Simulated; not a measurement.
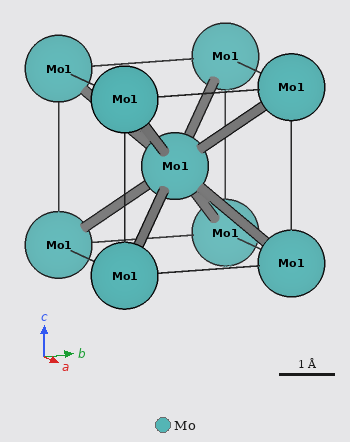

Fig. 1: The structure (ball-and-stick view of the cell 2 times as large as that of the calculation, set on its symmetry axes, seen slightly off an axis; atoms are numbered from 1 in the order of the input). An atom can appear more than once, as a periodic image. Near neighbours in the periodic cell (some may lie outside the picture): Mo has 8 Mo at 2.83 Å.

# Single-point calculation of Mo

- system: Mo (Im-3m, 1 atom in the cell)
- method: DFT, PBE, plane waves, PAW, Ueff = 1 eV on Mo d

The structure was made by a generator, so it may or may not be a known phase. The run did not end well. Figures and captions count atoms from 1; the log counts them from 0 in places.

## The input
```yaml
crystal:
  lattice:
    - [-1.6314416047, 1.6314416047, 1.6314416047]
    - [1.6314416047, -1.6314416047, 1.6314416047]
    - [1.6314416047, 1.6314416047, -1.6314416047]
  atoms:
    - { symbol: Mo, position: [0.0, 0.0, 0.0] }
basis:
  ecutwfc: 420
kpoints:
  mp_grid: { grid: [24, 24, 24] }
hamiltonian:
  xc: pbe
  hubbard: { sites: [{ species: Mo, l: d, u_eff: 1.0 }], double_counting: amf }
scf:
  occupations: { method: gaussian, width: 0.1 }
  lower_state_search: full
output:
  forces: true
  eigenvalues: true
  stress: true
```

Command:
```bash
dft run input.yaml --threads 1 --pin off --max-ram 2560MiB --backend cpu --events-out ev --progress --plain --runs-dir out
```

## Log
```
Mo: projections on atomic orbitals take those of the free atom [Ar 3d10] 4s2 4p6 4d5 5s1, of charge +0.00 (hamiltonian.pseudopotentials.projection_atoms); the dataset's partial waves leave at most 6.0e-6 of an orbital's norm unspanned inside its sphere
the run goes by scf.lower_state_search full: where its kind and settings allow, a search for a lower-energy state can add stability tests and further SCF calculations, which can take many times as long as the SCF (see the manual's entry of the key); standard usually adds fewer, off none
Engine: dft, x86_64-unknown-linux-gnu
Pseudopotentials: kind: paw
Pseudopotential: Mo, paw, valence charge 14, recommended cutoff 420 eV (normal), Mo.paw
Functional definition: PBE
  parameter kappa = 0.804
  parameter beta = 0.06672455060314922
  exchange = pbe_x(kappa = kappa, mu = beta*pi^2/3)
  correlation = pbe_c(beta = beta)
Crystal: 1 atoms, lattice volume = 17.369 Å³
Basis set: ecut = 420 eV, 321 PW (Γ), exchange–correlation on 40×40×40 points (8 copies of the dense FFT grid, shifted against one another)
Bands: 11, of which v1, the nominal top of the filled ones, is band 7 counted from 1 (6 counted from 0)
Symmetry: 48 space group operations
Space group: Im-3m (ITA 229), of the structure as read, at distance tolerance 2.6e-5 Å
k-points: 413 of 13824
Non-local potential: Mo, projectors of the file, l = 0: 3, l = 1: 2, l = 2: 2, l = 3: 1
PAW form: soft (Blöchl's): semilocal exchange-correlation on the pseudo side does not see the compensation charge
PAW one-centre angular grid: Mo, 590 points (default); XC on 64 Gauss nodes
Initial density: superposition of atomic densities (chi_scale 0.1, normalization cell)
Initial wavefunctions: pseudopotential atomic-orbital guess
Functional: x = pbe(κ = 0.804, μ = 0.2195149727645171), c = pbe(β = 0.06672455060314922)
SCF iter   1: F=—  HF=-4956.648028 eV  |F-HF|=—  |Δ(HF+E_count)|=         —  Δρ=1.07e-1  dr2=2.14e0  ethr=3.10e-3  ⟨swp⟩=5.0  Hψ=24746  notcnv=0
preconditioner: auto → none  [metal: Δε(μ)=0.005 eV  Ē_g=7.811 eV  σ=0.100 eV  W_gap=0.03  n_scr=0 (ndim 8)  ℏωp=21.8 eV  f_vac=0.000  D(μ)=0.40/eV (n_scr^D=0)]
SCF iter   2: F=—  HF=-4955.939629 eV  |F-HF|=—  |Δ(HF+E_count)|=   7.08e-1  Δρ=3.11e-2  dr2=5.50e-2  ethr=3.10e-3  ⟨swp⟩=2.1  Hψ=12276  notcnv=0  defer=25
SCF iter   3: F=—  HF=-4955.939006 eV  |F-HF|=—  |Δ(HF+E_count)|=   6.24e-4  Δρ=1.44e-2  dr2=1.22e-2  ethr=3.93e-4  ⟨swp⟩=1.0  Hψ=4934  notcnv=0  defer=25
SCF iter   4: F=—  HF=-4955.940680 eV  |F-HF|=—  |Δ(HF+E_count)|=   1.67e-3  Δρ=9.40e-4  dr2=5.24e-5  ethr=8.73e-5  ⟨swp⟩=1.0  Hψ=4518  notcnv=0  defer=25
SCF iter   5: F=—  HF=-4955.940747 eV  |F-HF|=—  |Δ(HF+E_count)|=   6.76e-5  Δρ=1.15e-4  dr2=1.76e-6  ethr=3.74e-7  ⟨swp⟩=2.5  Hψ=7136  notcnv=0  defer=25
SCF iter   6: F=-4955.940747 eV  HF=-4955.940747 eV  |F-HF|=8.48e-10  |Δ(HF+E_count)|=   6.70e-7  Δρ=6.50e-6  dr2=2.49e-9  ethr=7.14e-10  ⟨swp⟩=5.9  Hψ=22654  notcnv=0
SCF 1 converged in 6 iterations: F = -4955.940747 eV  dr2 = 2.49e-9
```

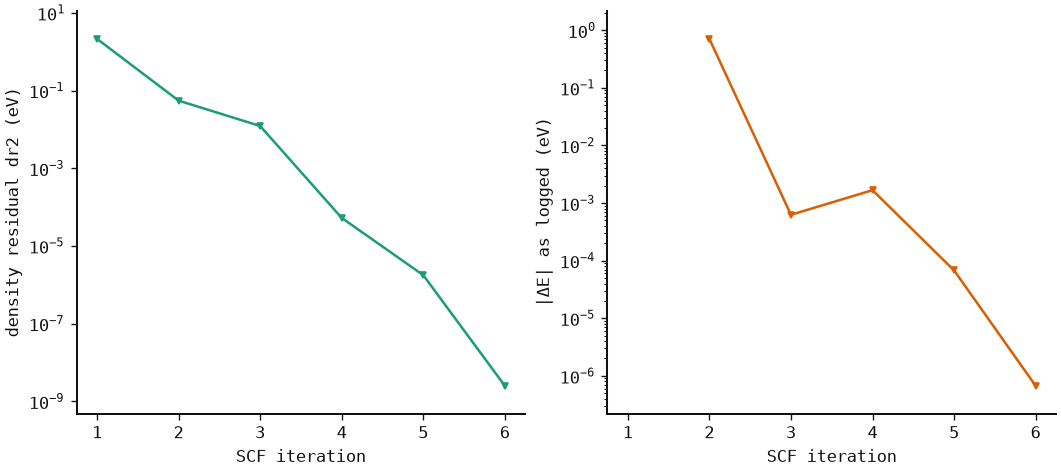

Fig. 2: Convergence of the self-consistent field: density residual dr2 and size of the energy change against the SCF iteration. The run ended after 6 iterations.

```
  greatest PAW one-centre occupation: 0.998 electrons in one spin orbital (limit 2), on the Mo atom at site 0 (counted from 0), in its partial waves of l = 0
```

## Outcome

| quantity | value |
| --- | --- |
| outcome | stopped at the time limit |
| space group (tolerance 0.01 Å) | Im-3m (229) |
| hardware | 1 thread of Intel Xeon @ 2.50GHz (Skylake/Cascade Lake), 189 GiB of memory available, shared host |
| wall time | 55 s |
| peak memory | 0.77 GiB |

## What went wrong

Settings chosen away from the usual ones: scf.lower_state_search set to full; hamiltonian.hubbard set to {"sites": [{"species": "Mo", "l": "d", "u_eff": 1.0}], "double_counting": "amf"}. The run was cut off by its time limit, so the output is incomplete.
